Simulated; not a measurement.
## BeGa2 (built on the sites of a database entry of SrGa2): phonon inputs changed

Which inputs matter for the phonons of BeGa2 (built on the sites of a database entry of SrGa2), and which break the run?

Method: DFT LDA, scalar-relativistic, plane waves, norm-conserving pseudopotentials.

The structure was built from a prototype and need not be the compound's stable phase.

## 1. The structure

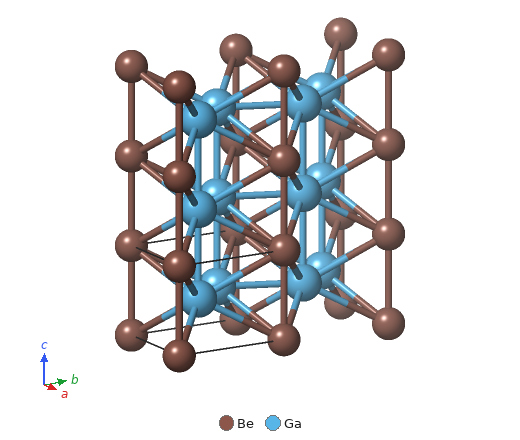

Start, viewed slightly off an axis; beryllium brown, gallium blue. 1×2×3 cells are drawn. Some periodic images of atoms are drawn too.

## 2. Modes at Γ

The cell comes from relaxations at this level that are not shown. The zone centre comes first: it holds the modes that light can see, as far as symmetry allows. No field response is asked, since the mesh shows no gap.

input.yaml reads:

```yaml
crystal:
  lattice:
    - [4.4085804018, -3.75e-06, 0.0]
    - [-2.2042869533, 3.8179444975, 0.0]
    - [0.0, 0.0, 2.5559013397]
  atoms:
    - { symbol: Be, position: [0.0, 0.0, 0.0] }
    - { symbol: Ga, position: [0.3333333333, 0.6666666667, 0.5] }
    - { symbol: Ga, position: [0.6666666667, 0.3333333333, 0.5] }
kpoints:
  mp_grid: { grid: [12, 12, 16] }
hamiltonian:
  xc: lda
  pseudopotentials: { kind: nc }
scf:
  occupations: { method: methfessel_paxton, width: 0.2 }
output:
  eigenvalues: true
phonons:
  method: dfpt
```

On the command line:

```
dft run input.yaml --threads 8 --pin off --max-ram 14336MiB --backend cpu --events-out ev --progress --plain --runs-dir out
```

The program printed:

```text
Engine: dft, aarch64-unknown-linux-gnu
Pseudopotentials: kind: nc
Pseudopotential: Be, nc, valence charge 4, recommended cutoff 1197.300995 eV (normal), Be.nc.paw (PseudoDojo's, or run here from an input of PseudoDojo's: the run reads no file of this project's for it)
Pseudopotential: Ga, nc, valence charge 13, recommended cutoff 1088.45545 eV (normal), Ga.nc.paw (PseudoDojo's, or run here from an input of PseudoDojo's: the run reads no file of this project's for it)
Functional definition: SPW92
  exchange = slater_x
  correlation = pw_c
Crystal: 3 atoms, lattice volume = 43.020 Å³
Basis set: ecut = 1197.300995 eV, 4011 PW (Γ), exchange–correlation on 100×100×60 points (8 copies of the dense FFT grid, shifted against one another)
Bands: 19, of which v1, the nominal top of the filled ones, is band 15 counted from 1 (14 counted from 0)
Symmetry: 24 space group operations
k-points: 632 of 2304 (irreducible under 2 space group operations, time reversal used)
Non-local potential: Be, projectors of the file, l = 0: 2, l = 1: 2
Non-local potential: Ga, projectors of the file, l = 0: 2, l = 1: 2, l = 2: 2
Initial density: superposition of atomic densities (chi_scale 0.1, normalization cell, long waves kept (reshape's long-wave potential 0.00 eV rms))
Initial wavefunctions: pseudopotential atomic-orbital guess
Functional: x = slater, c = lda
SCF iter   1: F=—  HF=-4531.214584 eV  |F-HF|=—  |Δ(HF+E_count)|=         —  Δρ=3.30e-2  dr2=4.00e-1  ethr=3.10e-3  ⟨swp⟩=5.8  Hψ=58686  notcnv=0
preconditioner: auto → none  [metal: Δε(μ)=0.027 eV  Ē_g=14.952 eV  σ=0.200 eV  W_gap=0.12  n_scr=8 (ndim 8)  ℏωp=30.0 eV  f_vac=0.000  D(μ)=0.82/eV (n_scr^D=6)  sad-step TF]
SCF iter   2: F=—  HF=-4531.091999 eV  |F-HF|=—  |Δ(HF+E_count)|=   1.23e-1  S|Δr|=    0.00e0  Δρ=1.69e-2  dr2=1.14e-1  ethr=1.33e-3  ⟨swp⟩=1.1  Hψ=17099  notcnv=0
SCF iter   3: F=—  HF=-4531.054608 eV  |F-HF|=—  |Δ(HF+E_count)|=   3.74e-2  S|Δr|=    0.00e0  Δρ=2.90e-3  dr2=1.48e-3  ethr=3.80e-4  ⟨swp⟩=2.1  Hψ=20769  notcnv=0  defer=9
SCF iter   4: F=—  HF=-4531.054563 eV  |F-HF|=—  |Δ(HF+E_count)|=   4.43e-5  S|Δr|=    0.00e0  Δρ=8.47e-4  dr2=9.31e-4  ethr=4.93e-6  ⟨swp⟩=2.5  Hψ=21230  notcnv=0  defer=7
SCF iter   5: F=—  HF=-4531.054259 eV  |F-HF|=—  |Δ(HF+E_count)|=   3.04e-4  S|Δr|=    0.00e0  Δρ=2.58e-4  dr2=9.75e-6  ethr=3.10e-6  ⟨swp⟩=2.0  Hψ=14137  notcnv=0  defer=8
SCF iter   6: F=—  HF=-4531.054259 eV  |F-HF|=—  |Δ(HF+E_count)|=   9.89e-8  S|Δr|=    0.00e0  Δρ=5.48e-5  dr2=3.72e-7  ethr=3.25e-8  ⟨swp⟩=2.1  Hψ=19624  notcnv=0  defer=8
SCF iter   7: F=—  HF=-4531.054197 eV  |F-HF|=—  |Δ(HF+E_count)|=   6.17e-5  S|Δr|=    0.00e0  Δρ=7.06e-6  dr2=5.23e-9  ethr=1.24e-9  ⟨swp⟩=2.0  Hψ=19934  notcnv=0  defer=21
SCF iter   8: F=—  HF=-4531.054197 eV  |F-HF|=—  |Δ(HF+E_count)|=   2.33e-9  S|Δr|=    0.00e0  Δρ=4.92e-7  dr2=4.42e-11  ethr=1.74e-11  ⟨swp⟩=2.0  Hψ=19510  notcnv=0  defer=21
SCF iter   9: F=-4531.054197 eV  HF=-4531.054197 eV  |F-HF|=9.09e-13  |Δ(HF+E_count)|=  2.27e-11  S|Δr|=    0.00e0  Δρ=3.48e-8  dr2=2.13e-13  ethr=1.00e-12  ⟨swp⟩=6.7  Hψ=63606  notcnv=0
SCF 1 converged in 9 iterations: F = -4531.054197 eV  dr2 = 2.13e-13
DFPT response loops at Γ: preconditioner auto → Kerker (q_TF=auto, 2.569 Å⁻¹) (partly filled bands, converged f_vac=0.000); β = 1.00, the filter's whole step (`scf.mixing.beta` (0.50) is not read by the response loops under this deck's `scf.mixing.preconditioner`; to damp them name `kerker` or `kerker_dos`, under which they read `scf.mixing.beta`, and type it under 1.00, their step now; both keys bind the ground state too); Broyden in place of MSR1
SCF converged after 9 iterations
Stability not checked: this state was not tested for a lower state beside it, because cold or Methfessel-Paxton smearing, or corrected tetrahedra, fill the levels in a way that the test cannot read (fill_not_monotonic; see scf.lower_state_search)
Free energy (F): -4531.054197 eV
Harris-Foulkes:  -4531.054197 eV  (|F-HF|=9.09e-13)
Internal energy: -4531.055121 eV  (E = F + TS)
E sigma→0 (E₀):  -4531.054428 eV
Entropy (-TS):   0.000924 eV (0.308 meV/atom)
Fermi energy:    11.370572 eV
--- Per-component energies (eV) ---
  E_band       = -201.362079
  E_kinetic    = 3631.673927
  E_local      = -3123.377178  (includes V_loc(G=0)·N_el)
  E_nonlocal   = -2291.037949
  E_hartree    = 1197.153050
  E_xc         = -1182.715917
  E_vxc        = -812.926950  (∫ρ·V_xc dr)
  E_ewald      = -2762.751055
  E_smearing   = 0.000924  (= −TS)
  E_closure    = 0.000000  (closes the sum)
  Σ components = -4531.054197   (vs F -4531.054197, Δ=0.00e0)
--- Band table (eV; the first three rows and the last of 632) ---
  k-point 0: bands = [... 11 lower, -0.7007, 8.8008, 9.4172, 9.4172, 10.0302, 10.0302, 11.4175, 19.6602]
  k-point 1: bands = [... 11 lower, -0.6132, 8.8748, 9.5150, 9.5150, 10.1178, 10.1178, 11.4605, 18.6610]
  k-point 2: bands = [... 11 lower, -0.3485, 9.0988, 9.8053, 9.8053, 10.3798, 10.3798, 11.5856, 16.7018]
  k-point 631: bands = [... 11 lower, 6.3952, 7.4409, 8.7678, 9.0805, 9.5056, 12.0177, 15.4931, 16.0558]
--- Phonons (Γ-DFPT): 4 representative perturbations + reference, on 632 of 2304 k-points (Σ response iterations 15) ---
  k mesh reduced under 2 symmetry operations, with k and −k counted as one. Each operation leaves every solved perturbation unchanged. A smaller set is not used because it would not reduce the number of displacements times k-points to solve
  ASR residual: 3.372e-5 → 0.000e0 eV/Å²; symmetrization residual: 4.150e-4 eV/Å²
  ASR residual per site (eV/Å²): 2.93e-5 3.37e-5 3.37e-5
  Γ frequencies (cm⁻¹): -58.63 -58.63 -42.99 0.00 0.00 0.00 20.16 192.71 192.71
  non-analytic LO–TO correction: not included (Born effective charges unavailable; polar crystals: no LO–TO splitting at Γ)
```

Elapsed: 1.8 min, on 8 threads of Arm Neoverse V2, shared host; peak memory 5.4 GiB.

In the SCF lines HF is the Harris–Foulkes energy and dr2 the Hartree energy of the density residual, in eV; the loop may stop once dr2 is under the threshold and the program's other checks hold. Hψ counts applications of the Hamiltonian.

This step gave:

```yaml
volume_per_atom: 14.34 Å³
gap_on_the_k_mesh: 0 eV
sum_rule_residual_before_enforcement: 3.37e-5 eV/Å²
point_group: 6/mmm
highest_optical_mode_at_the_zone_centre_no_lo_to_term: 192.7 cm⁻¹
lowest_optical_zone_centre_mode: -58.63 cm⁻¹
```

Patterns of degenerate modes are one choice out of their space. Modes at Γ, with each element's share of the kinetic energy (negative means imaginary):

| mode | frequency (cm⁻¹) | symmetry | Be % | Ga % |
| --- | --- | --- | --- | --- |
| 1 | -58.6 | E1u | 94 | 6 |
| 2 | -58.6 | E1u | 94 | 6 |
| 3 | -43.0 | A2u | 94 | 6 |
| 4 | 0.0 | acoustic | 6 | 94 |
| 5 | 0.0 | acoustic | 6 | 94 |
| 6 | 0.0 | acoustic | 6 | 94 |
| 7 | 20.2 | B1g | 0 | 100 |
| 8 | 192.7 | E2g | 0 | 100 |
| 9 | 192.7 | E2g | 0 | 100 |

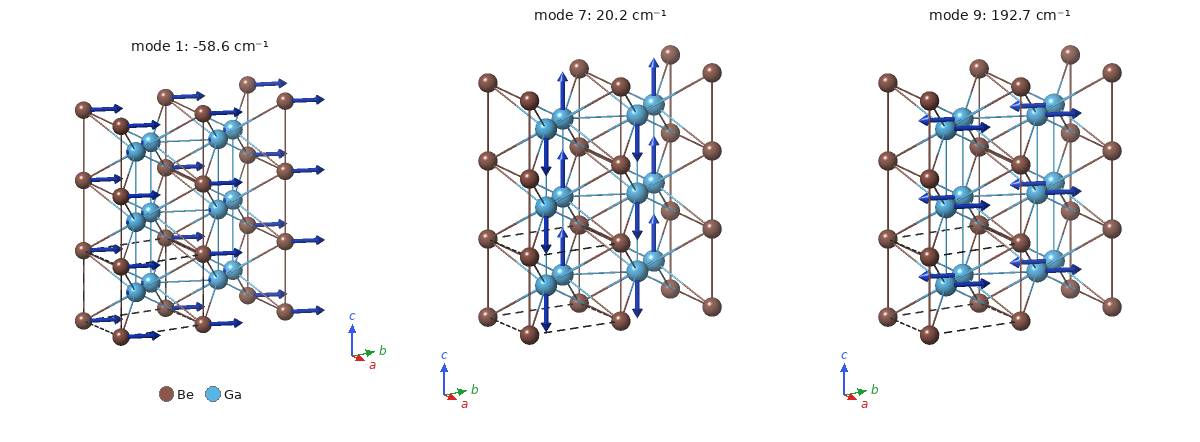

Displacement patterns of modes 1, 7 and 9 at Γ; arrows are exaggerated. 1×2×3 cells are drawn. Some periodic images of atoms are drawn too.

Before it was imposed, the acoustic sum rule was missed by 3.4e-5 eV/Å². Small misses are needed for a sound result but don't prove that mesh and cutoff are converged. The lowest optical mode is imaginary, 58.6i cm⁻¹, so the energy falls along it.

## 3. Phonons on a q mesh

Stability and thermal properties need the whole zone. Linear response on a 2×2×2 q mesh gives force constants as far as a supercell of that size would.

Changes to input.yaml since step 2:

```diff
@@ -20 +20,9 @@
   method: dfpt
+  qmesh: [2, 2, 2]
+  temperatures: { t_max: 1000, t_step: 50 }
+  qpath:
+    path:
+      - [[0.0, 0.0, 0.0], [0.5, 0.0, 0.0], [0.33333333, 0.33333333, 0.0], [0.0, 0.0, 0.0], [0.0, 0.0, 0.5], [0.5, 0.0, 0.5], [0.33333333, 0.33333333, 0.5], [0.0, 0.0, 0.5]]
+      - [[0.5, 0.0, 0.5], [0.5, 0.0, 0.0]]
+      - [[0.33333333, 0.33333333, 0.5], [0.33333333, 0.33333333, 0.0]]
+    npoints: 10
```

The program printed:

```text
Warning: phonons: the dynamical matrix that this run interpolates holds no multipole term above the dipole-dipole one, and a site of this crystal is no centre of inversion, so its interpolated transverse optical and acoustic branches and sound speeds can stay off near Gamma, and the density of states and the thermodynamics with them. What a run solves at a wave vector of phonons.qpoints, Gamma apart, where the deck admits one, is free of this, and under fd what a larger phonons.supercell samples
[...]
Crystal: 3 atoms, lattice volume = 43.020 Å³
Basis set: ecut = 1197.300995 eV, 4011 PW (Γ), exchange–correlation on 100×100×60 points (8 copies of the dense FFT grid, shifted against one another)
Bands: 19, of which v1, the nominal top of the filled ones, is band 15 counted from 1 (14 counted from 0)
Symmetry: 24 space group operations
k-points: 171 of 2304
[...]
SCF iter   1: F=—  HF=-4531.214599 eV  |F-HF|=—  |Δ(HF+E_count)|=         —  Δρ=3.30e-2  dr2=4.00e-1  ethr=3.10e-3  ⟨swp⟩=5.8  Hψ=15821  notcnv=0
[...]
SCF iter   9: F=-4531.054197 eV  HF=-4531.054197 eV  |F-HF|=1.82e-12  |Δ(HF+E_count)|=  2.36e-11  S|Δr|=    0.00e0  Δρ=3.55e-8  dr2=2.22e-13  ethr=1.00e-12  ⟨swp⟩=6.7  Hψ=17120  notcnv=0
SCF 1 converged in 9 iterations: F = -4531.054197 eV  dr2 = 2.22e-13
[...]
iter 1 solved again at ethr=7.86e-8 eV; its pass at ethr=3.10e-3 eV (dr2=2.36e-5 eV) is discarded
SCF iter   1: F=—  HF=-4531.054257 eV  |F-HF|=—  |Δ(HF+E_count)|=         —  Δρ=4.24e-7  dr2=1.74e-11  ethr=7.86e-8  ⟨swp⟩=3.0  Hψ=25779  notcnv=0
eigensolver tolerance schedule: the retry pair's looser diagonalisation over-reported the residual by 1353539.96 of it (diagonalisation noise at an unbounded share of the residual, at the tolerance the schedule requests for it); recorded, not acted on — ethr = c·dr2/N_el stays at c = 1.0e-1
[...]
SCF iter   2: F=—  HF=-4531.054197 eV  |F-HF|=—  |Δ(HF+E_count)|=   5.90e-5  S|Δr|=    0.00e0  Δρ=2.76e-7  dr2=1.31e-11  ethr=1.00e-12  ⟨swp⟩=3.2  Hψ=8511  notcnv=0
SCF iter   3: F=-4531.054197 eV  HF=-4531.054197 eV  |F-HF|=4.55e-12  |Δ(HF+E_count)|=  5.46e-12  S|Δr|=    0.00e0  Δρ=1.63e-7  dr2=3.96e-12  ethr=1.00e-12  ⟨swp⟩=2.8  Hψ=8081  notcnv=0
SCF 2 converged in 3 iterations: F = -4531.054197 eV  dr2 = 3.96e-12
phonons: the bands overlap, so this run is a metal and interpolates without the dipole-dipole term. If the crystal is really an insulator or semiconductor, its LO-TO splitting is missing
NSCF: frozen V_eff on 171 k-points
WARN: eigensolver did not converge in 13 slots of this pass, the one above among them; of largest residual over every band (k=155): 1 band(s) unlocked (lowest unlocked band 18, counted from 0; max residual 2.81e-4 eV among the unlocked bands, 2.81e-4 eV over every band); of lowest unlocked band (k=57): band 18
[...]
DFPT response loops at q = (0, 0, 0) (fractional): preconditioner auto → Kerker (q_TF=auto, 2.569 Å⁻¹) (partly filled bands, converged f_vac=0.000); β = 1.00, the filter's whole step (`scf.mixing.beta` (0.50) is not read by the response loops under this deck's `scf.mixing.preconditioner`; to damp them name `kerker` or `kerker_dos`, under which they read `scf.mixing.beta`, and type it under 1.00, their step now; both keys bind the ground state too); Broyden in place of MSR1
[...]
SCF converged after 9 iterations
[...]
Free energy (F): -4531.054197 eV
[...]
Internal energy: -4531.055121 eV  (E = F + TS)
E sigma→0 (E₀):  -4531.054428 eV
Entropy (-TS):   0.000924 eV (0.308 meV/atom)
Fermi energy:    11.370572 eV
[...]
--- Band table (eV; the first three rows and the last of 171) ---
  k-point 0: bands = [... 11 lower, -0.7007, 8.8008, 9.4172, 9.4172, 10.0302, 10.0302, 11.4175, 19.6602]
  k-point 1: bands = [... 11 lower, -0.6132, 8.8748, 9.5150, 9.5150, 10.1178, 10.1178, 11.4605, 18.6610]
  k-point 2: bands = [... 11 lower, -0.3485, 9.0988, 9.8053, 9.8053, 10.3798, 10.3798, 11.5856, 16.7018]
  k-point 170: bands = [... 11 lower, 7.7348, 7.7348, 8.1228, 8.4173, 8.4173, 11.6385, 16.3155, 17.2572]
--- Phonons (Γ-DFPT): 4 representative perturbations + reference (Σ response iterations 12) ---
  ASR residual: 3.541e-5 → 0.000e0 eV/Å²; symmetrization residual: 5.428e-6 eV/Å²
  ASR residual per site (eV/Å²): 1.63e-5 3.54e-5 3.54e-5
  Γ frequencies (cm⁻¹): -58.65 -58.65 -42.99 0.00 0.00 0.00 20.16 192.71 192.71
--- Phonons (arbitrary-q DFPT): 4 irreducible q on the 2×2×2 mesh ---
  q = [0.0000, 0.0000, 0.0000] (star 1, of the zone-centre solve; hermiticity 2.27e-6, symmetrization 3.20e-7): -58.65 -58.65 -42.99 -0.00 -0.00 0.00 20.16 192.71 192.71
  q = [0.0000, 0.0000, -0.5000] (star 1, 4 solved perturbations in 1674 linear systems a pass and spin channel, the states on 666 of 2304 k-point pairs; hermiticity 1.92e-7, symmetrization 9.59e-8, the responses' own estimated error 1.5e-5 eV/Å²): -183.18 -183.18 -49.98 -49.98 119.06 155.05 155.05 197.10 235.33
[...]
sum rule: each row above includes the acoustic sum rule's correction from the zone centre's row sums; it moved no ω² by more than (0.70 cm⁻¹)²
  mesh force constants: q→R imaginary residual 1.70e-17; ASR residual 3.541e-5 → 0.000e0 eV/Å²; symmetrization residual 7.105e-15 eV/Å²
  interpolated dispersion: 93 rows × 9 modes
  density of states and harmonic sums: on the 16×16×24 q-mesh, interpolated from the force constants of a 2×2×2 supercell (no non-analytic term)
  largest difference from the sums on the solved wave vectors: F 8.98e-2 eV, S 1.36e-4 and C_V 4.76e-5 eV/K
  zero-point energy: 0.048053 eV/cell   skipped modes (ω ≤ 0): 1480, of them read as no rigid motion or as one in doubt: 1477 (3.708e0 modes/cell left out, lowest -183.18 cm⁻¹)   left out of the sums: 4.12e-1 of the cell's modes: C_V's classical limit lies that fraction below 3 k_B per atom; for a crystal, a wire or a layer, F and S can be off by more, and a phonons.interpolated_qmesh denser along its periods is the remedy for the sampling
```

It took 5.4 min on 8 threads; peak memory 4.6 GiB; 42 min of CPU time.

Numbers from this step:

```
sum-rule residual before enforcement                    : 3.54e-5 eV/Å²
lowest frequency on the path                            : -183.2 cm⁻¹
highest frequency on the path or at a solved wavevector : 235.3 cm⁻¹
lowest optical zone-centre mode                         : -58.65 cm⁻¹
lowest mode on the q mesh (acoustic modes at Γ apart)   : -183.2 cm⁻¹
```

Frequencies (cm⁻¹) solved at each irreducible wavevector; negative means imaginary. Frequencies by wavevector, by row:

| q in reciprocal lattice units | star | mode 1 | mode 2 | mode 3 | mode 4 | mode 5 | mode 6 | mode 7 | mode 8 | mode 9 |
| --- | --- | --- | --- | --- | --- | --- | --- | --- | --- | --- |
| 0 0 0 | 1 | -58.6 | -58.6 | -43 | 0 | 0 | 0 | 20.2 | 192.7 | 192.7 |
| 0 0 -0.5 | 1 | -183.2 | -183.2 | -50 | -50 | 119.1 | 155.1 | 155.1 | 197.1 | 235.3 |
| 0 -0.5 0 | 3 | -153.4 | -117.5 | -67.5 | -51.2 | -35.2 | -34.1 | 99.7 | 172.9 | 213 |
| 0 -0.5 -0.5 | 3 | -118.7 | -71.7 | 27.6 | 83.5 | 134.6 | 182.9 | 185.9 | 216.2 | 232.7 |

Symmetry leaves 4 wavevectors to solve. The lowest mode among them, the acoustic zeros apart, lies at q = (0, 0, -0.5) and is imaginary, 183.2i cm⁻¹, so the energy falls along it.

(Part 1 of 2 ends here.)

[Logs are printed without paths, hosts, clocks, repeated set-up lines and the standing remarks that a program may print on its own settings, such as how far it seeks lower states.]

[Hosts, paths, dates, database ids (printed as entryN), source tags and the programs' standing remarks are cut or masked in the printed files.]
